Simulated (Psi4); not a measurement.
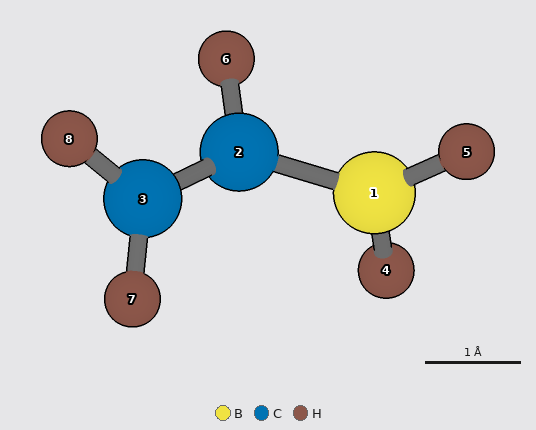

Fig. 1: The input geometry (ball-and-stick view, seen at a tilt; atoms are numbered from 1 in the order of the input). Bond lengths as drawn: B–C 1.51 Å, B–H 1.17 to 1.18 Å, C–C 1.34 Å and C–H 1.08 to 1.10 Å.

# Run report: C₂H₅B (charge +1), geometry relaxation (part 1 of 2)

The run: geometry relaxation of C₂H₅B, charge +1, multiplicity 2, SMILES B[CH+][CH2]. Method and program: M06-2X/STO-3G, UKS (Psi4 1.11).

The run did not end well. The geometry comes from this level: GFN2-xTB.

## What the program printed
```
gradient() will perform analytic gradient computation.

   => Loading Basis Set <=

    Name: STO-3G
    Role: ORBITAL
    Keyword: BASIS

         ---------------------------------------------------------
                                   SCF
                              UKS Reference
                        1 Threads,   1525 MiB Core
         ---------------------------------------------------------

  ==> Geometry <==

    Molecular point group: c1
    Full point group: C1

    Geometry (in Angstrom), charge = 1, multiplicity = 2:

       Center              X                  Y                   Z               Mass
    ------------   -----------------  -----------------  -----------------  -----------------
         B           -0.991785301751     0.752383313454    -0.651521156107    11.009305360000
         C            0.104395503052     0.281691997613     0.341557787802    12.000000000000
         C            0.821884438569    -0.964196454638     0.282224452303    12.000000000000
         H           -2.110347770338     0.463506459772    -0.401387284770     1.007825032230
         H           -0.693313945029     1.384359305171    -1.600974906943     1.007825032230
         H            0.383575194560     0.968504385231     1.176482691522     1.007825032230
         H            0.473211482234    -1.802375562925    -0.354956130158     1.007825032230
         H            1.751908596355    -1.106435396223     0.870671152216     1.007825032230

  Running in c1 symmetry.

  Rotational constants: A =      1.58609  B =      0.29504  C =      0.26652 [cm^-1]
  Rotational constants: A =  47549.64783  B =   8845.15444  C =   7990.04989 [MHz]
  Nuclear repulsion =   55.957560719828280

  Charge       = 1
  Multiplicity = 2
  Electrons    = 21
  Nalpha       = 11
  Nbeta        = 10

  ==> Algorithm <==

  SCF Algorithm Type is DF.
  DIIS enabled.
  MOM disabled.
  Fractional occupation disabled.
  Guess Type is SAD.
  Energy threshold   = 1.00e-08
  Density threshold  = 1.00e-08
  Integral threshold = 1.00e-12

  ==> Primary Basis <==

  Basis Set: STO-3G
    Blend: STO-3G
    Number of shells: 14
    Number of basis functions: 20
    Number of Cartesian functions: 20
    Spherical Harmonics?: true
    Max angular momentum: 1

  ==> DFT Potential <==

   => LibXC <=

    Version 7.1.2

   => Composite Functional: M06-2X <=

    Deriv               =              1
    GGA                 =           TRUE
    Meta                =           TRUE

    Exchange Hybrid     =           TRUE
    MP2 Hybrid          =          FALSE

   => Exchange Functionals <=

    1.0000   XC_HYB_MGGA_X_M06_2X

   => Exact (HF) Exchange <=

    0.5400               HF

   => Correlation Functionals <=

    1.0000   XC_MGGA_C_M06_2X

   => LibXC Density Thresholds  <==

    XC_MGGA_C_M06_2X:  1.00E-12
    XC_HYB_MGGA_X_M06_2X:  1.00E-15

   => Molecular Quadrature <=

    Radial Scheme          =       TREUTLER
    Pruning Scheme         =           NONE
    Nuclear Scheme         =       TREUTLER

    Blocking Scheme        =         OCTREE
    BS radius alpha        =              1
    Pruning alpha          =              1
    Radial Points          =             75
    Spherical Points       =            302
    Total Points           =         171772
    Total Blocks           =           1332
    Max Points             =            256
    Max Functions          =             20
    Weights Tolerance      =       1.00E-15

   => Loading Basis Set <=

    Name: (STO-3G AUX)
    Role: JKFIT
    Keyword: DF_BASIS_SCF

  ==> Integral Setup <==

  DFHelper Memory: AOs need 0.002 GiB; user supplied 0.886 GiB.
  SCF_SUBTYPE=INCORE selected. In-core MEM_DF algorithm will be used.
  Using in-core AOs.

  ==> MemDFJK: Density-Fitted J/K Matrices <==

    J tasked:                   Yes
    K tasked:                   Yes
    wK tasked:                   No
    Memory [MiB]:               907
    Algorithm:                 Core
    Schwarz Cutoff:           1E-12
    Mask sparsity (%):       0.5000
    Fitting Condition:        1E-10

   => Auxiliary Basis Set <=

  Basis Set: (STO-3G AUX)
    Blend: DEF2-UNIVERSAL-JKFIT
    Number of shells: 105
    Number of basis functions: 315
    Number of Cartesian functions: 367
    Spherical Harmonics?: true
    Max angular momentum: 4

  Cached 100.0% of DFT collocation blocks in 0.232 [GiB].

  Minimum eigenvalue in the overlap matrix is 2.2365288557E-01.
  Reciprocal condition number of the overlap matrix is 1.0009149920E-01.
    Using symmetric orthogonalization.

  ==> Pre-Iterations <==

  SCF Guess: Superposition of Atomic Densities via on-the-fly atomic UHF (no occupation information).

   -------------------------
    Irrep   Nso     Nmo
   -------------------------
     A         20      20
   -------------------------
    Total      20      20
   -------------------------

  ==> Iterations <==

                           Total Energy        Delta E     RMS |[F,P]|

   @DF-UKS iter SAD:  -100.52938826824045   -1.00529e+02   0.00000e+00
   @DF-UKS iter   1:  -102.37084269736101   -1.84145e+00   1.26049e-02 DIIS/ADIIS
   @DF-UKS iter   2:  -102.41153788654979   -4.06952e-02   5.15461e-03 DIIS/ADIIS
   @DF-UKS iter   3:  -102.42050906214759   -8.97118e-03   9.38974e-04 DIIS/ADIIS
   @DF-UKS iter   4:  -102.42087689480613   -3.67833e-04   2.74083e-04 DIIS/ADIIS
   @DF-UKS iter   5:  -102.42098321252513   -1.06318e-04   1.17412e-04 DIIS/ADIIS
   @DF-UKS iter   6:  -102.42099489800000   -1.16855e-05   5.67392e-05 DIIS
   @DF-UKS iter   7:  -102.42099828524472   -3.38724e-06   1.53330e-05 DIIS
   @DF-UKS iter   8:  -102.42099876416425   -4.78920e-07   4.83872e-06 DIIS
   @DF-UKS iter   9:  -102.42099881745438   -5.32901e-08   1.46979e-06 DIIS
   @DF-UKS iter  10:  -102.42099882175857   -4.30420e-09   2.85404e-07 DIIS
   @DF-UKS iter  11:  -102.42099882186059   -1.02020e-10   5.79089e-08 DIIS
```

## Trajectory as extended XYZ (Å, eV, eV/Å), 40 frames, from step=0 to step=39
```
8
Properties=species:S:1:pos:R:3:forces:R:3 step=0 energy=-2786.65050
B    -0.8942    0.7760   -0.6107   -0.7479  -0.0865  -0.8567
C     0.1375    0.1770    0.3182   -1.6141   3.7365  -0.0118
C     0.8277   -0.9672    0.3560    1.7743  -3.1935  -0.0720
H    -1.9965    0.4023   -0.4440   -0.4151  -0.1414   0.2606
H    -0.7181    1.5989   -1.4193    0.3541   0.2132  -0.2058
H     0.3659    0.9456    1.0747    0.1709   0.3246   0.8679
H     0.4700   -1.8871   -0.0947   -0.5067  -0.9322  -0.4582
H     1.8076   -1.0455    0.8198    0.9795   0.0799   0.4766
8
Properties=species:S:1:pos:R:3:forces:R:3 step=1 energy=-2786.79694
B    -0.9028    0.7729   -0.6195   -1.3446   0.1579  -0.8759
C     0.1165    0.2286    0.3214    1.5717  -1.7977  -0.0133
C     0.8551   -1.0147    0.3583   -1.2117   2.1942  -0.0723
H    -2.0004    0.3984   -0.4368   -0.4224  -0.0770   0.0940
H    -0.7110    1.6002   -1.4189    0.3092   0.1681  -0.3220
H     0.3704    0.9484    1.0904    0.4098   0.8756   1.2724
H     0.4648   -1.9022   -0.0979   -0.5581  -1.4093  -0.8089
H     1.8236   -1.0462    0.8300    1.2391  -0.1132   0.7229
8
Properties=species:S:1:pos:R:3:forces:R:3 step=2 energy=-2786.92530
B    -0.9174    0.7721   -0.6291   -0.4911   0.0050  -0.3413
C     0.1295    0.2235    0.3249    0.7284  -0.3572   0.1154
C     0.8531   -1.0072    0.3609   -0.2111   0.4186  -0.0897
H    -2.0036    0.3948   -0.4310   -0.5918  -0.1444   0.0850
H    -0.7029    1.6008   -1.4196    0.2493   0.1678  -0.3405
H     0.3788    0.9571    1.1117    0.1910   0.2853   0.6014
H     0.4597   -1.9237   -0.1050   -0.1239  -0.3070  -0.2263
H     1.8446   -1.0492    0.8436    0.2431  -0.0689   0.1940
8
Properties=species:S:1:pos:R:3:forces:R:3 step=3 energy=-2786.95905
B    -0.9306    0.7712   -0.6368   -0.0795  -0.0325  -0.0167
C     0.1411    0.2255    0.3298    0.1536   0.1916   0.0457
C     0.8535   -1.0077    0.3612    0.1679  -0.0722  -0.0231
H    -2.0176    0.3905   -0.4259   -0.4186  -0.1021   0.0258
H    -0.6962    1.6042   -1.4251    0.1539   0.0185  -0.2270
H     0.3836    0.9637    1.1301    0.1188  -0.0235   0.2422
H     0.4554   -1.9345   -0.1091    0.0372   0.1102  -0.0150
H     1.8533   -1.0514    0.8520   -0.1365  -0.0909  -0.0317
8
Properties=species:S:1:pos:R:3:forces:R:3 step=4 energy=-2786.96790
B    -0.9379    0.7697   -0.6400   -0.0189  -0.0131   0.0819
C     0.1463    0.2290    0.3320   -0.0147   0.2309   0.0356
C     0.8555   -1.0093    0.3611    0.0822  -0.0748  -0.0613
H    -2.0301    0.3866   -0.4237   -0.1941  -0.0340  -0.0283
H    -0.6922    1.6048   -1.4307    0.0821  -0.1129  -0.1172
H     0.3867    0.9652    1.1412    0.0956  -0.1287   0.0855
H     0.4533   -1.9378   -0.1111    0.0936   0.2398   0.0451
H     1.8538   -1.0544    0.8547   -0.1276  -0.1074  -0.0408
8
Properties=species:S:1:pos:R:3:forces:R:3 step=5 energy=-2786.97269
B    -0.9428    0.7681   -0.6405   -0.0138   0.0115   0.1088
C     0.1498    0.2325    0.3337   -0.1063   0.1444   0.0015
C     0.8568   -1.0103    0.3596    0.0590   0.0768  -0.0185
H    -2.0398    0.3833   -0.4232   -0.0257   0.0179  -0.0609
H    -0.6885    1.6019   -1.4358    0.0291  -0.2000  -0.0372
H     0.3903    0.9630    1.1488    0.0966  -0.1296   0.0390
H     0.4539   -1.9365   -0.1118    0.0583   0.1853   0.0010
H     1.8527   -1.0590    0.8558   -0.0983  -0.1061  -0.0335
8
Properties=species:S:1:pos:R:3:forces:R:3 step=6 energy=-2786.97758
B    -0.9476    0.7654   -0.6392   -0.0333   0.0256   0.0948
C     0.1519    0.2361    0.3348   -0.1221   0.0369   0.0199
C     0.8591   -1.0094    0.3576   -0.0661   0.1569  -0.0505
H    -2.0493    0.3791   -0.4247    0.1150   0.0644  -0.0790
H    -0.6841    1.5932   -1.4421   -0.0173  -0.2514   0.0239
H     0.3964    0.9569    1.1567    0.0838  -0.0862   0.0111
H     0.4557   -1.9331   -0.1134    0.0172   0.1295  -0.0481
H     1.8497   -1.0672    0.8556    0.0228  -0.0752   0.0277
8
Properties=species:S:1:pos:R:3:forces:R:3 step=7 energy=-2786.98272
B    -0.9521    0.7618   -0.6360   -0.0282   0.0242   0.0605
C     0.1531    0.2396    0.3363   -0.1068  -0.0737   0.0488
C     0.8612   -1.0068    0.3535   -0.0526   0.2110  -0.0060
H    -2.0566    0.3748   -0.4284    0.1816   0.0882  -0.0730
H    -0.6784    1.5777   -1.4490   -0.0495  -0.2479   0.0469
H     0.4056    0.9474    1.1649    0.0637   0.0016   0.0149
H     0.4595   -1.9270   -0.1161   -0.0663   0.0107  -0.1406
H     1.8477   -1.0786    0.8554    0.0593  -0.0136   0.0472
8
Properties=species:S:1:pos:R:3:forces:R:3 step=8 energy=-2786.98706
B    -0.9551    0.7582   -0.6323    0.0003  -0.0059   0.0307
C     0.1522    0.2418    0.3381   -0.0336  -0.1118   0.1105
C     0.8639   -1.0025    0.3493   -0.0872   0.0881  -0.0335
H    -2.0598    0.3717   -0.4337    0.1467   0.0799  -0.0440
H    -0.6738    1.5587   -1.4554   -0.0501  -0.1826   0.0175
H     0.4154    0.9380    1.1714    0.0261   0.0842   0.0226
H     0.4623   -1.9211   -0.1217   -0.0945  -0.0076  -0.1726
H     1.8463   -1.0895    0.8547    0.0944   0.0563   0.0673
8
Properties=species:S:1:pos:R:3:forces:R:3 step=9 energy=-2786.99038
B    -0.9562    0.7555   -0.6291    0.0551  -0.0415   0.0240
C     0.1508    0.2428    0.3411    0.0165  -0.0927   0.1329
C     0.8651   -0.9990    0.3446   -0.0053  -0.0251   0.0134
H    -2.0593    0.3713   -0.4391    0.0482   0.0470  -0.0050
H    -0.6710    1.5414   -1.4606   -0.0260  -0.0982  -0.0364
H     0.4234    0.9326    1.1754   -0.0035   0.1316   0.0368
H     0.4633   -1.9154   -0.1294   -0.1060  -0.0223  -0.1908
H     1.8467   -1.0960    0.8544    0.0234   0.1017   0.0245
8
Properties=species:S:1:pos:R:3:forces:R:3 step=10 energy=-2786.99372
B    -0.9563    0.7529   -0.6264    0.1020  -0.0755   0.0229
C     0.1489    0.2434    0.3456    0.0666  -0.0317   0.1431
C     0.8664   -0.9960    0.3395   -0.0035  -0.1623   0.0139
H    -2.0582    0.3727   -0.4455   -0.0550   0.0081   0.0374
H    -0.6692    1.5237   -1.4675    0.0107  -0.0202  -0.0843
H     0.4305    0.9308    1.1788   -0.0355   0.1392   0.0350
H     0.4618   -1.9093   -0.1418   -0.0642   0.0268  -0.1578
H     1.8467   -1.0993    0.8534   -0.0186   0.1160  -0.0091
8
Properties=species:S:1:pos:R:3:forces:R:3 step=11 energy=-2786.99802
B    -0.9553    0.7492   -0.6234    0.1313  -0.0945   0.0127
C     0.1471    0.2449    0.3538    0.0846   0.0426   0.1032
C     0.8667   -0.9933    0.3319    0.0285  -0.2205   0.0670
H    -2.0585    0.3761   -0.4542   -0.1308  -0.0300   0.0867
H    -0.6669    1.5002   -1.4794    0.0551   0.0356  -0.1031
H     0.4390    0.9326    1.1837   -0.0635   0.1151   0.0269
H     0.4579   -1.8992   -0.1629   -0.0077   0.0567  -0.1180
H     1.8463   -1.1002    0.8511   -0.0946   0.0954  -0.0714
8
Properties=species:S:1:pos:R:3:forces:R:3 step=12 energy=-2787.00209
B    -0.9535    0.7446   -0.6211    0.0981  -0.0867  -0.0167
C     0.1462    0.2476    0.3635    0.0725   0.0925   0.0312
C     0.8661   -0.9917    0.3243   -0.0288  -0.1918   0.0775
H    -2.0616    0.3805   -0.4629   -0.1120  -0.0430   0.1243
H    -0.6642    1.4757   -1.4950    0.0885   0.0365  -0.0678
H     0.4465    0.9380    1.1891   -0.0805   0.0642   0.0080
H     0.4524   -1.8869   -0.1896    0.0667   0.0929  -0.0548
H     1.8440   -1.0987    0.8468   -0.1000   0.0348  -0.0956
8
Properties=species:S:1:pos:R:3:forces:R:3 step=13 energy=-2787.00462
B    -0.9515    0.7410   -0.6208    0.0348  -0.0576  -0.0401
C     0.1470    0.2506    0.3698    0.0198   0.0844  -0.0387
C     0.8638   -0.9919    0.3205   -0.0531  -0.0620   0.0907
H    -2.0651    0.3836   -0.4665   -0.0271  -0.0321   0.1327
H    -0.6613    1.4612   -1.5061    0.0936   0.0006  -0.0145
H     0.4495    0.9439    1.1927   -0.0738   0.0240  -0.0031
H     0.4494   -1.8775   -0.2085    0.0852   0.0665  -0.0329
H     1.8414   -1.0964    0.8424   -0.0739  -0.0255  -0.0872
8
Properties=species:S:1:pos:R:3:forces:R:3 step=14 energy=-2787.00644
B    -0.9497    0.7381   -0.6218   -0.0215  -0.0201  -0.0495
C     0.1482    0.2532    0.3724   -0.0270   0.0500  -0.0619
C     0.8610   -0.9925    0.3205   -0.0791   0.0491   0.0566
H    -2.0672    0.3850   -0.4655    0.0540  -0.0163   0.1209
H    -0.6579    1.4541   -1.5123    0.0807  -0.0356   0.0210
H     0.4493    0.9487    1.1945   -0.0613   0.0008  -0.0134
H     0.4492   -1.8714   -0.2199    0.0748   0.0348  -0.0232
H     1.8388   -1.0949    0.8383   -0.0147  -0.0648  -0.0430
8
Properties=species:S:1:pos:R:3:forces:R:3 step=15 energy=-2787.00817
B    -0.9478    0.7349   -0.6236   -0.0557   0.0255  -0.0456
C     0.1496    0.2562    0.3735   -0.0642  -0.0016  -0.0550
C     0.8575   -0.9928    0.3222   -0.0592   0.1283   0.0115
H    -2.0675    0.3853   -0.4614    0.1071  -0.0040   0.0979
H    -0.6525    1.4477   -1.5169    0.0569  -0.0623   0.0347
H     0.4480    0.9525    1.1958   -0.0476  -0.0055  -0.0193
H     0.4514   -1.8660   -0.2294    0.0411  -0.0018  -0.0223
H     1.8367   -1.0952    0.8341    0.0277  -0.0810   0.0060
8
Properties=species:S:1:pos:R:3:forces:R:3 step=16 energy=-2787.00976
B    -0.9460    0.7312   -0.6253   -0.0597   0.0604  -0.0285
C     0.1502    0.2592    0.3745   -0.0697  -0.0437  -0.0239
C     0.8544   -0.9919    0.3237   -0.0192   0.1294  -0.0488
H    -2.0658    0.3847   -0.4556    0.1112   0.0010   0.0729
H    -0.6451    1.4379   -1.5215    0.0321  -0.0649   0.0209
H     0.4472    0.9550    1.1974   -0.0421   0.0006  -0.0215
H     0.4552   -1.8600   -0.2398    0.0080  -0.0146  -0.0122
H     1.8352   -1.0982    0.8300    0.0458  -0.0714   0.0487
8
Properties=species:S:1:pos:R:3:forces:R:3 step=17 energy=-2787.01110
B    -0.9445    0.7277   -0.6263   -0.0320   0.0697  -0.0032
C     0.1497    0.2614    0.3764   -0.0462  -0.0578   0.0056
C     0.8524   -0.9899    0.3236    0.0433   0.0730  -0.0835
H    -2.0625    0.3836   -0.4496    0.0661  -0.0002   0.0536
H    -0.6368    1.4243   -1.5267    0.0129  -0.0427  -0.0117
H     0.4471    0.9562    1.1994   -0.0444   0.0113  -0.0168
H     0.4592   -1.8534   -0.2509   -0.0187  -0.0147  -0.0028
H     1.8342   -1.1034    0.8270    0.0251  -0.0422   0.0655
8
Properties=species:S:1:pos:R:3:forces:R:3 step=18 energy=-2787.01202
B    -0.9438    0.7257   -0.6260    0.0043   0.0507   0.0162
C     0.1482    0.2622    0.3788   -0.0062  -0.0401   0.0163
C     0.8522   -0.9878    0.3216    0.0753   0.0027  -0.0864
H    -2.0596    0.3825   -0.4448    0.0078  -0.0007   0.0436
H    -0.6303    1.4112   -1.5315    0.0026  -0.0129  -0.0391
H     0.4472    0.9566    1.2014   -0.0501   0.0140  -0.0093
H     0.4617   -1.8480   -0.2601   -0.0251  -0.0047   0.0038
H     1.8334   -1.1086    0.8260   -0.0025  -0.0125   0.0611
8
Properties=species:S:1:pos:R:3:forces:R:3 step=19 energy=-2787.01270
B    -0.9437    0.7252   -0.6251    0.0292   0.0174   0.0255
C     0.1466    0.2620    0.3813    0.0287  -0.0111   0.0047
C     0.8532   -0.9862    0.3186    0.0780  -0.0397  -0.0577
H    -2.0577    0.3818   -0.4405   -0.0314   0.0053   0.0364
H    -0.6260    1.4010   -1.5356   -0.0051   0.0095  -0.0496
H     0.4462    0.9569    1.2031   -0.0507   0.0071   0.0004
H     0.4626   -1.8442   -0.2665   -0.0193   0.0015   0.0017
H     1.8325   -1.1127    0.8269   -0.0238   0.0073   0.0444
```

Run time: the Psi4 run behind this (8 atoms in its input) was stopped at its time limit after 8.1 min of wall time on one thread of Intel Xeon Platinum 8259CL (Skylake/Cascade Lake). The host was shared with other jobs, which can slow a run.
